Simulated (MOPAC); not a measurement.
# Run report: C₄H₆F₂, frequency calculation (part 1 of 3)

- system: C₄H₆F₂, SMILES FCC=CCF
- method: PM6, closed shell (MOPAC 23.2.5)

The geometry was optimised with PM6.

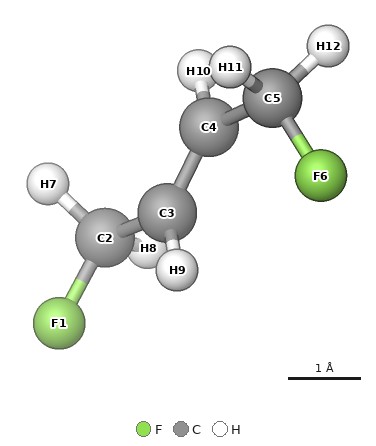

The structure as given in the input (ball-and-stick view, seen at a tilt; atoms are numbered from 1 in the order of the input). Bond lengths as drawn: C–C 1.34 to 1.50 Å, C–F 1.37 Å and C–H 1.09 to 1.11 Å.

### The input (job.mop)
```
PM6 THERMO(200,600,200) FORCE AUX(PRECISION=6) THREADS=1
C4H6F2

F     -1.183520 +1    -2.676343 +1    -0.284186 +1
C     -0.076796 +1    -1.870673 +1    -0.399605 +1
C     -0.425195 +1    -0.477317 +1     0.025743 +1
C      0.405649 +1     0.549829 +1    -0.167751 +1
C      0.123100 +1     1.963166 +1     0.239281 +1
F     -0.679807 +1     2.008354 +1     1.353146 +1
H      0.244064 +1    -1.928023 +1    -1.459425 +1
H      0.706936 +1    -2.315257 +1     0.248807 +1
H     -1.397380 +1    -0.361719 +1     0.515072 +1
H      1.370539 +1     0.423404 +1    -0.663661 +1
H     -0.414377 +1     2.513270 +1    -0.561678 +1
H      1.050130 +1     2.510449 +1     0.504980 +1
```

Command:
```bash
mopac job.mop
```

### What the program printed
```
MOPAC v23.2.5
PM6 CALCULATION RESULTS

 *  PM6        - The PM6 Hamiltonian to be used
 *  FORCE      - FORCE CALCULATION SPECIFIED
 *  THREADS=1  - MULTI-THREADING NOT USED
 *  AUX        - OUTPUT AUXILIARY INFORMATION
 *  THERMO     - THERMODYNAMIC QUANTITIES TO BE CALCULATED
PM6 THERMO(200,600,200) FORCE AUX(PRECISION=6) THREADS=1
 C4H6F2

   ATOM   CHEMICAL          X               Y               Z
  NUMBER   SYMBOL      (ANGSTROMS)     (ANGSTROMS)     (ANGSTROMS)

     1       F         -1.18352000  *  -2.67634300  *  -0.28418600  *
     2       C         -0.07679600  *  -1.87067300  *  -0.39960500  *
     3       C         -0.42519500  *  -0.47731700  *   0.02574300  *
     4       C          0.40564900  *   0.54982900  *  -0.16775100  *
     5       C          0.12310000  *   1.96316600  *   0.23928100  *
     6       F         -0.67980700  *   2.00835400  *   1.35314600  *
     7       H          0.24406400  *  -1.92802300  *  -1.45942500  *
     8       H          0.70693600  *  -2.31525700  *   0.24880700  *
     9       H         -1.39738000  *  -0.36171900  *   0.51507200  *
    10       H          1.37053900  *   0.42340400  *  -0.66366100  *
    11       H         -0.41437700  *   2.51327000  *  -0.56167800  *
    12       H          1.05013000  *   2.51044900  *   0.50498000  *

          CARTESIAN COORDINATES

    NO.       ATOM           X           Y           Z

     1         F         -1.1835     -2.6763     -0.2842
     2         C         -0.0768     -1.8707     -0.3996
     3         C         -0.4252     -0.4773      0.0257
     4         C          0.4056      0.5498     -0.1678
     5         C          0.1231      1.9632      0.2393
     6         F         -0.6798      2.0084      1.3531
     7         H          0.2441     -1.9280     -1.4594
     8         H          0.7069     -2.3153      0.2488
     9         H         -1.3974     -0.3617      0.5151
    10         H          1.3705      0.4234     -0.6637
    11         H         -0.4144      2.5133     -0.5617
    12         H          1.0501      2.5104      0.5050

           Empirical Formula: C4 H6 F2  =    12 atoms

      MOLECULAR POINT GROUP   :   C1

      RHF CALCULATION, NO. OF DOUBLY OCCUPIED LEVELS = 18

          HEAT OF FORMATION =     -90.838766 KCALS/MOLE

          CARTESIAN COORDINATE DERIVATIVES

   NUMBER  ATOM         X            Y            Z

     1       F     -0.001930     0.005534    -0.004109
     2       C     -0.000932     0.002384     0.000964
     3       C      0.006293     0.002144    -0.002410
     4       C     -0.002798    -0.003745     0.003793
     5       C      0.002780    -0.001370     0.001431
     6       F      0.008907    -0.007255     0.006361
     7       H      0.005976    -0.007340     0.000626
     8       H     -0.001635     0.003545    -0.000259
     9       H     -0.001974     0.001592    -0.003266
    10       H      0.001472    -0.004620     0.003706
    11       H     -0.013189     0.002441    -0.001279
    12       H     -0.002972     0.006689    -0.005558

 DIPOLE           X         Y         Z       TOTAL
 POINT-CHG.     2.580    -1.129    -1.103     3.024
 HYBRID        -0.279     0.078     0.139     0.322
 SUM            2.301    -1.050    -0.964     2.706

          GRADIENT NORM =   0.02747

          MOLECULAR WEIGHT =   92.09

          ROTATIONAL CONSTANTS IN CM(-1)

          A =    0.35834700   B =    0.04673387   C =    0.04252695

           PRINCIPAL MOMENTS OF INERTIA IN UNITS OF 10**(-40)*GRAM-CM**2

          A =       78.1163   B =      598.9821   C =      658.2356

          ORIENTATION OF MOLECULE IN FORCE CALCULATION

    NO.       ATOM         X         Y         Z

     1          F      -2.1293   -1.7138   -0.0652
     2          C      -0.7555   -1.7138   -0.0652
     3          C      -0.2548   -0.3020   -0.0652
     4          C       1.0332   -0.0085   -0.2594
     5          C       1.6002    1.3777   -0.2639
     6          F       0.8863    2.2093    0.5645
     7          H      -0.4417   -2.2802   -0.9652
     8          H      -0.4394   -2.2628    0.8464
     9          H      -1.0113    0.4677    0.1167
    10          H       1.7780   -0.7850   -0.4469
    11          H       1.5571    1.8273   -1.2783
    12          H       2.6457    1.3983    0.1050

    FIRST DERIVATIVES WILL BE USED IN THE CALCULATION OF SECOND DERIVATIVES

          ESTIMATED TIME TO COMPLETE CALCULATION =        0.56 SECONDS

    FOR POINT-GROUP C1   THERE ARE   1 UNIQUE SYMMETRY FUNCTIONS.

 STEP:   1 TIME =     0.00 SECS, INTEGRAL =      0.00 TIME LEFT: 172800.00
 STEP:   2 TIME =     0.01 SECS, INTEGRAL =      0.01 TIME LEFT: 172799.99
 STEP:   3 TIME =     0.01 SECS, INTEGRAL =      0.02 TIME LEFT: 172799.98
 STEP:   4 TIME =     0.01 SECS, INTEGRAL =      0.02 TIME LEFT: 172799.98
 STEP:   5 TIME =     0.01 SECS, INTEGRAL =      0.03 TIME LEFT: 172799.97
 STEP:   6 TIME =     0.01 SECS, INTEGRAL =      0.04 TIME LEFT: 172799.96
 STEP:   7 TIME =     0.01 SECS, INTEGRAL =      0.05 TIME LEFT: 172799.95
 STEP:   8 TIME =     0.01 SECS, INTEGRAL =      0.05 TIME LEFT: 172799.95
 STEP:   9 TIME =     0.01 SECS, INTEGRAL =      0.06 TIME LEFT: 172799.94
 STEP:  10 TIME =     0.01 SECS, INTEGRAL =      0.07 TIME LEFT: 172799.93
 STEP:  11 TIME =     0.01 SECS, INTEGRAL =      0.08 TIME LEFT: 172799.92
 STEP:  12 TIME =     0.01 SECS, INTEGRAL =      0.09 TIME LEFT: 172799.91
 STEP:  13 TIME =     0.01 SECS, INTEGRAL =      0.09 TIME LEFT: 172799.91
 STEP:  14 TIME =     0.01 SECS, INTEGRAL =      0.10 TIME LEFT: 172799.90
 STEP:  15 TIME =     0.01 SECS, INTEGRAL =      0.11 TIME LEFT: 172799.89
 STEP:  16 TIME =     0.01 SECS, INTEGRAL =      0.12 TIME LEFT: 172799.88
 STEP:  17 TIME =     0.01 SECS, INTEGRAL =      0.12 TIME LEFT: 172799.88
 STEP:  18 TIME =     0.00 SECS, INTEGRAL =      0.12 TIME LEFT: 172799.88
 STEP:  19 TIME =     0.01 SECS, INTEGRAL =      0.13 TIME LEFT: 172799.87
 STEP:  20 TIME =     0.01 SECS, INTEGRAL =      0.14 TIME LEFT: 172799.86
 STEP:  21 TIME =     0.01 SECS, INTEGRAL =      0.15 TIME LEFT: 172799.85
 STEP:  22 TIME =     0.01 SECS, INTEGRAL =      0.16 TIME LEFT: 172799.84
 STEP:  23 TIME =     0.01 SECS, INTEGRAL =      0.16 TIME LEFT: 172799.84
 STEP:  24 TIME =     0.01 SECS, INTEGRAL =      0.17 TIME LEFT: 172799.83
 STEP:  25 TIME =     0.00 SECS, INTEGRAL =      0.17 TIME LEFT: 172799.83
 STEP:  26 TIME =     0.01 SECS, INTEGRAL =      0.18 TIME LEFT: 172799.82
 STEP:  27 TIME =     0.01 SECS, INTEGRAL =      0.19 TIME LEFT: 172799.81
 STEP:  28 TIME =     0.01 SECS, INTEGRAL =      0.20 TIME LEFT: 172799.80
 STEP:  29 TIME =     0.01 SECS, INTEGRAL =      0.20 TIME LEFT: 172799.80
 STEP:  30 TIME =     0.01 SECS, INTEGRAL =      0.21 TIME LEFT: 172799.79
 STEP:  31 TIME =     0.01 SECS, INTEGRAL =      0.22 TIME LEFT: 172799.78
 STEP:  32 TIME =     0.00 SECS, INTEGRAL =      0.22 TIME LEFT: 172799.78
 STEP:  33 TIME =     0.00 SECS, INTEGRAL =      0.22 TIME LEFT: 172799.78
 STEP:  34 TIME =     0.01 SECS, INTEGRAL =      0.23 TIME LEFT: 172799.77
 STEP:  35 TIME =     0.01 SECS, INTEGRAL =      0.23 TIME LEFT: 172799.77
 STEP:  36 TIME =     0.01 SECS, INTEGRAL =      0.24 TIME LEFT: 172799.76

(To convert to Hartree/Bohr^2, multiply by (10^(-21) x N x a0^2)/(4.184 x 627.51) =  0.0642)

           FORCE MATRIX IN MILLIDYNES/ANGSTROM

                  F  1       C  2       C  3       C  4       C  5       F  6
 ------------------------------------------------------------------------------
     F    1   6.980443
     C    2   5.447207  12.530771
     C    3   0.827356   3.903762  16.040555
     C    4   0.072814   0.827758   9.483665  16.084006
     C    5   0.019297   0.136126   0.824931   3.905887  12.522732
     F    6   0.006170   0.017676   0.042330   0.816434   5.399042   6.934604
     H    7   0.743307   3.296685   0.616340   0.027867   0.014111   0.003074
     H    8   0.742334   3.282838   0.622465   0.026533   0.020356   0.003054
     H    9   0.029784   0.617588   3.477332   0.714717   0.063712   0.044270
     H   10   0.008944   0.067817   0.738677   3.481536   0.613502   0.062539
     H   11   0.003677   0.020807   0.020619   0.629751   3.278433   0.744978
     H   12   0.003097   0.014869   0.041750   0.627817   3.305897   0.749379

                  H  7       H  8       H  9       H 10       H 11       H 12
 ------------------------------------------------------------------------------
     H    7   4.140874
     H    8   0.417014   4.127521
     H    9   0.035304   0.024758   4.287431
     H   10   0.013479   0.012176   0.140809   4.319275
     H   11   0.002968   0.003291   0.011054   0.019235   4.124158
     H   12   0.001739   0.002730   0.005868   0.020903   0.418345   4.148538

          HEAT OF FORMATION =     -90.838766 KCALS/MOLE

          ZERO POINT ENERGY      54.414 KCAL/MOL

           NORMAL COORDINATE ANALYSIS (Total motion = 1 Angstrom)

   Root No.       1         2         3         4         5         6         7         8

                 1 A       2 A       3 A       4 A       5 A       6 A       7 A       8 A

                  20.1      66.6     150.2     196.1     328.7     429.0     581.9     771.4

           1    0.0014    0.0022    0.0110   -0.0036   -0.0218    0.0816   -0.0160    0.0002
           2   -0.0097    0.0045    0.1006    0.0303    0.0245    0.0801    0.0065    0.0017
           3   -0.0511   -0.0385    0.0093   -0.0100    0.0061    0.0000   -0.0012    0.0075
           4    0.0014    0.0023    0.0126   -0.0024   -0.0160    0.0667   -0.0058    0.0002
           5   -0.0005   -0.0035    0.0011   -0.0230   -0.0790   -0.0413   -0.0544   -0.0054
           6    0.0658    0.0266    0.0400   -0.0357    0.0128   -0.0040    0.0052   -0.0321
           7   -0.0091    0.0083    0.0680    0.0255    0.0245   -0.0795   -0.0113   -0.0107
           8    0.0032   -0.0051   -0.0243   -0.0341   -0.0892   -0.0031   -0.0297    0.0013
           9    0.0029    0.0912   -0.0299    0.0562   -0.0481   -0.0065    0.0173   -0.0310
          10   -0.0098   -0.0157    0.0646    0.0209    0.0034   -0.0879   -0.0316   -0.0010
          11    0.0055    0.0058   -0.0232   -0.0165    0.0013   -0.0051    0.0923    0.0133
          12    0.0012   -0.0491   -0.0451    0.0571   -0.0414    0.0074    0.0239    0.0427
          13   -0.0321    0.0111   -0.0155   -0.0330   -0.0154   -0.0324    0.0706    0.0199
          14    0.0150   -0.0057    0.0109    0.0069    0.0214   -0.0456    0.0593    0.0015
          15   -0.0502    0.0082   -0.0122   -0.0304    0.0343    0.0073   -0.0346    0.0144
          16    0.0378   -0.0089   -0.0957    0.0030    0.0262    0.0092   -0.0003   -0.0019
          17   -0.0089    0.0034   -0.0826    0.0159    0.0794   -0.0032   -0.0487   -0.0083
          18    0.0348   -0.0194    0.0163   -0.0089    0.0160   -0.0033   -0.0094   -0.0082
          19    0.0819    0.0403   -0.0010   -0.0420   -0.0437    0.0618   -0.0288    0.0155
          20   -0.0691    0.0143   -0.0757    0.0470   -0.1557   -0.0385   -0.0342   -0.1344
          21    0.1373    0.0292    0.0851   -0.0943    0.0556   -0.0053   -0.0135    0.0677
          22   -0.0719   -0.0425   -0.0440   -0.0009   -0.0626    0.0702   -0.0295   -0.0118
          23    0.0734   -0.0254    0.0420   -0.1140   -0.0364   -0.0425   -0.0907    0.1287
          24    0.1361    0.0293    0.0842   -0.0930    0.0542   -0.0090   -0.0143    0.0652
          25   -0.0157    0.0330    0.0781    0.0265    0.0104   -0.1250   -0.0817    0.0050
          26    0.0062   -0.0213   -0.0046   -0.0358   -0.0974   -0.0454   -0.0808   -0.0335
          27   -0.0371    0.2611   -0.0478    0.0772   -0.0365   -0.0348   -0.0412    0.1833
          28   -0.0007   -0.0468    0.0842    0.0396    0.0443   -0.1062   -0.0065   -0.0377
          29    0.0056    0.0161    0.0015   -0.0012    0.0492   -0.0345    0.0815    0.0205
          30    0.0402   -0.2215   -0.0453    0.0743   -0.0879    0.0310    0.1227   -0.1420
          31   -0.1489    0.0765   -0.0425   -0.1404    0.0328    0.0106    0.1400   -0.0810
          32    0.0240    0.0096    0.0455   -0.0392    0.0358   -0.0462    0.0948   -0.0598
          33   -0.0410    0.0118    0.0056   -0.0476    0.0380    0.0050   -0.0149   -0.0167
          34    0.0064   -0.0072   -0.0219   -0.0026   -0.0230   -0.0348    0.0532    0.0423
          35    0.0331   -0.0394    0.0754    0.0683   -0.0209   -0.1077    0.0207    0.0752
          36   -0.1615    0.0643   -0.0015   -0.1233    0.0661    0.0235    0.0199   -0.0729

   Root No.       9        10        11        12        13        14        15        16

                 9 A      10 A      11 A      12 A      13 A      14 A      15 A      16 A

                 902.0     979.4    1005.0    1072.5    1130.2    1135.9    1162.1    1189.9

           1    0.0014   -0.0001    0.0014   -0.0039    0.0049   -0.0033    0.0885    0.0294
           2   -0.0009    0.0014    0.0002   -0.0032   -0.0005    0.0002   -0.0067   -0.0011
           3    0.0066    0.0000   -0.0132   -0.0006   -0.0057   -0.0173    0.0004   -0.0010
           4   -0.0008   -0.0001   -0.0006    0.0058   -0.0055    0.0026   -0.0982   -0.0392
           5    0.0103   -0.0154    0.0008    0.0442    0.0075    0.0015    0.0794   -0.0271
           6   -0.0361    0.0014    0.0656    0.0046    0.0050    0.0127    0.0013   -0.0018
           7    0.0075   -0.0137   -0.0091    0.0353    0.0033    0.0039   -0.0127   -0.0205
           8   -0.0039    0.0112    0.0012   -0.0400   -0.0097   -0.0032   -0.0982    0.0298
           9    0.0047    0.0000   -0.0745   -0.0025    0.0021    0.0234   -0.0023    0.0076
          10    0.0003   -0.0088    0.0053   -0.0202    0.0015   -0.0035   -0.0368    0.0043
          11   -0.0036   -0.0112    0.0003    0.0812   -0.0066    0.0023   -0.0174   -0.0237
          12   -0.0046   -0.0644    0.0236   -0.0207    0.0185   -0.0096    0.0022   -0.0032
          13   -0.0298    0.0501   -0.0125   -0.0518    0.0122    0.0004    0.0390   -0.0306
          14    0.0028   -0.0062    0.0046   -0.0380   -0.0033   -0.0006    0.0160    0.0395
          15   -0.0305    0.0338   -0.0124    0.0695    0.0077   -0.0043   -0.0174    0.0349
          16    0.0049   -0.0136    0.0035    0.0233   -0.0106    0.0010   -0.0121    0.0315
          17   -0.0009    0.0140   -0.0036   -0.0301    0.0050    0.0008    0.0102   -0.0275
          18    0.0063    0.0004    0.0013   -0.0348   -0.0134    0.0064    0.0153   -0.0328
          19    0.0267   -0.0003   -0.0924   -0.0008   -0.0979   -0.2839   -0.1258   -0.0883
          20   -0.0943   -0.0130    0.1369    0.0597   -0.0299   -0.1220    0.0973   -0.0791
          21    0.0509    0.0014   -0.0749   -0.0140   -0.0069   -0.0108   -0.0477    0.0135
          22   -0.0215   -0.0032    0.0956    0.0061    0.0925    0.3090   -0.1493   -0.0423
          23    0.1195   -0.0187   -0.1333    0.0409    0.0507    0.1462    0.0766   -0.0436
          24    0.0512   -0.0018   -0.0714    0.0067   -0.0016   -0.0079    0.0450   -0.0091
          25    0.0364    0.0023    0.0573    0.0016    0.0117   -0.0227    0.0481    0.0663
          26   -0.0096   -0.0123   -0.0164   -0.0575    0.0029   -0.0127   -0.0118    0.1117
          27    0.1565    0.1458    0.2849    0.0009   -0.0069   -0.0454   -0.0169   -0.0043
          28    0.0476   -0.0045    0.0234    0.1364   -0.0244   -0.0082   -0.0067    0.0590
          29   -0.0056   -0.0909    0.0171    0.1884   -0.0222   -0.0087    0.0095    0.0427
          30    0.1926    0.2922    0.0268    0.0927   -0.0248    0.0153   -0.0005    0.0031
          31    0.1233   -0.1450    0.0513   -0.1359   -0.0821    0.0257    0.0558   -0.0636
          32    0.0576   -0.0090   -0.0002   -0.0957    0.3106   -0.0988   -0.0590    0.1358
          33    0.0005    0.0262   -0.0116    0.0204    0.1508   -0.0487   -0.0455    0.0744
          34   -0.0604    0.0830   -0.0256   -0.0051    0.0693   -0.0166    0.0360   -0.0538
          35   -0.0990    0.1120   -0.0220   -0.0738   -0.2522    0.0776    0.0617    0.1517
          36    0.0976   -0.1247    0.0436   -0.0433   -0.1485    0.0383   -0.0376    0.1126

   Root No.      17        18        19        20        21        22        23        24

                17 A      18 A      19 A      20 A      21 A      22 A      23 A      24 A

                1215.8    1242.5    1259.5    1266.2    1299.5    1331.2    1336.0    1803.8
```

Run time: the MOPAC run behind this (12 atoms in its input) needed 0.32 s of wall time on one thread of Arm Neoverse N1. The host was shared with other jobs, which can slow a run.
